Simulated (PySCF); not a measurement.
# C₃Si: a changed input and its effect

System: C₃Si, SMILES [C]1[C]2[C][Si]12.
Method of run 1: RKS LDA/def2-SVP (PySCF 2.14.0).

The geometry comes from this level: LDA/def2-SVP. Text and figures count atoms from 1; the logs count them from 0 in places.

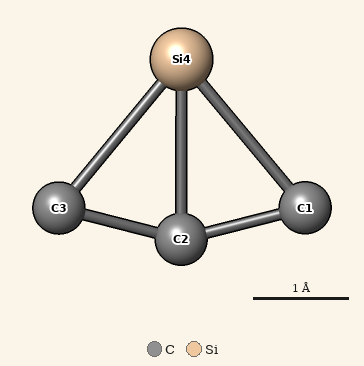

Fig. 1: The structure as given in the input (ball-and-stick view, seen on its broad side; atoms are numbered from 1 in the order of the input). Bond lengths as drawn: C–C 1.35 Å and C–Si 1.90 to 2.03 Å.

## Input file, run 1
```python
import json, numpy as np
from pyscf import gto, scf, dft, mp, cc, lib
mol = gto.M(atom="""
C     -1.321590    -0.523593    -0.255675
C     -0.032331    -0.843349    -0.484860
C      1.256447    -0.457085    -0.567631
Si     0.048907     0.757188     0.527661
""", basis='def2-SVP', charge=0, spin=0, verbose=3, max_memory=4000)
def mean_field(mol):
    mf = dft.RKS(mol, xc='lda,pw').density_fit()
    mf.grids.level = 4
    mf.conv_tol = 1e-10; mf.chkfile = None; mf.max_cycle = 100
    return mf
last = {}
def solved(mol):
    mf = mean_field(mol); mf.kernel(last.get('dm'))
    if not mf.converged: mf = mf.newton().run(mf.mo_coeff, mf.mo_occ).undo_soscf()
    assert mf.converged
    last['dm'] = mf.make_rdm1()
    return mf
out = {}
def energy(mol, gradient=False):
    mf = out['mf'] = solved(mol)
    e = mf.e_tot
    out.update(e=e, ref=mf.e_tot)
    if not gradient: return e
    return e, mf.nuc_grad_method().kernel()
print('Total energy: %.8f Eh' % energy(mol))
mf = out.pop('mf')
out['dipole'] = mf.dip_moment(unit='Debye').tolist()
h = mf.Hessian().kernel()
for i in range(mol.natm): h[i, i] -= h[i].sum(0)   # sum_rule: a rigid shift costs nothing (the analytic Hessian lacks the grid's response)
d = np.random.default_rng(1).normal(size=(mol.natm, 3)); d *= 0.01 / np.linalg.norm(d); x = mol.atom_coords()   # check against two gradients
dg = (energy(mol.set_geom_(x + d, 'bohr', inplace=False).set(verbose=0), True)[1] - energy(mol.set_geom_(x - d, 'bohr', inplace=False).set(verbose=0), True)[1]) / 2; dg -= dg.mean(0)
off = np.linalg.norm(np.einsum('ijab,jb->ia', h, d) - dg) / np.linalg.norm(dg); print('Hessian against finite differences: %.4f' % off); assert off < 0.04
energy(mol.set(verbose=0)); out.pop('mf')
from pyscf.hessian import thermo
w = thermo.harmonic_analysis(mol, h, imaginary_freq=False)['freq_wavenumber']
print('Vibrations: ' + ' '.join('%.2f' % v for v in w) + ' cm-1, zero-point energy %.6f eV' % (w[w > 0].sum() / 2 / 8065.544))
out['hessian'] = h.transpose(0, 2, 1, 3).reshape(3 * mol.natm, -1).tolist()
out['x'] = mol.atom_coords(unit='angstrom').tolist()
json.dump(out, open('result.json', 'w'))
```

Launched with:
```bash
OMP_NUM_THREADS=2 python input.py
```

Hardware: 2 threads of Intel Xeon @ 2.50GHz (Skylake/Cascade Lake), 189 GiB of memory available, shared host.

## Output (run 1)
```
converged SCF energy = -401.153227318544
Total energy: -401.15322732 Eh
Dipole moment(X, Y, Z, Debye):  0.15531,  1.37327,  1.57607
Hessian against finite differences: 0.0002
Vibrations: 118.63 416.19 510.25 783.91 1167.89 1630.70 cm-1, zero-point energy 0.286873 eV
```

For run 2 the input was changed thus:
```diff
-C     -1.321590    -0.523593    -0.255675
-C     -0.032331    -0.843349    -0.484860
-C      1.256447    -0.457085    -0.567631
-Si     0.048907     0.757188     0.527661
+C     -1.337340    -0.548466    -0.237843
+C     -0.039851    -0.809086    -0.544031
+C      1.279443    -0.485769    -0.553870
+Si     0.049987     0.775635     0.516399
-    mf = dft.RKS(mol, xc='lda,pw').density_fit()
+    mf = dft.RKS(mol, xc='pbe').density_fit()
+    mf.disp = "d4"
```

Predict how the results change.

The total energies belong to different methods, so their difference says nothing on which is more stable or more accurate. The functional changes from lda,pw to PBE. On the same kind of shared host run 2 took about 1.9 times as long.

## Output (run 2)
```
converged SCF energy = -403.08273773703
Total energy: -403.08273774 Eh
Dipole moment(X, Y, Z, Debye):  0.11554,  1.59064,  1.27547
WARN: DFTD4 does not support analytical Hessian, using finite difference.
Hessian against finite differences: 0.0001
Vibrations: 42.19 398.50 490.05 778.16 1125.65 1585.63 cm-1, zero-point energy 0.274017 eV
```

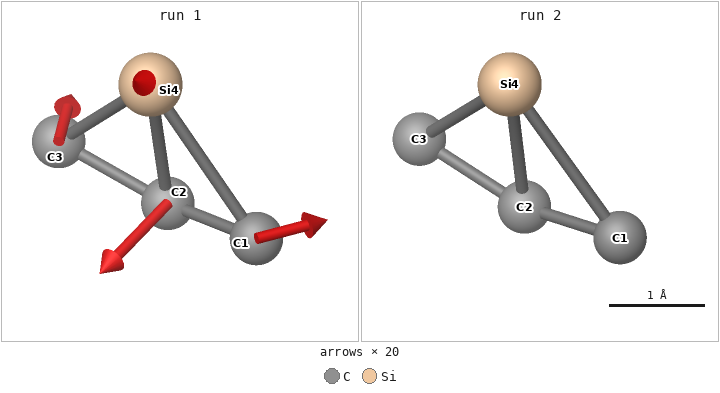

Fig. 2: The two input geometries at one scale (ball-and-stick view, seen at a tilt). The red arrows on the first give the shifts of the atoms after the best rigid fit, magnified 20 times. The largest move after the best rigid fit is that of C2, 0.061 Å. By element the largest moves are C 0.061 Å, Si 0.019 Å. Among the contacts that change: C1–Si4 2.033 → 2.061 Å, C2–Si4 1.896 → 1.909 Å, C1–C2 1.348 → 1.358 Å.

## The two runs side by side

| quantity | run 1 | run 2 |
| --- | --- | --- |
| outcome | converged | converged |
| total energy (hartree) | −401.153227 | −403.082738 |
| wall time (shared host) | 33 s | 61 s |
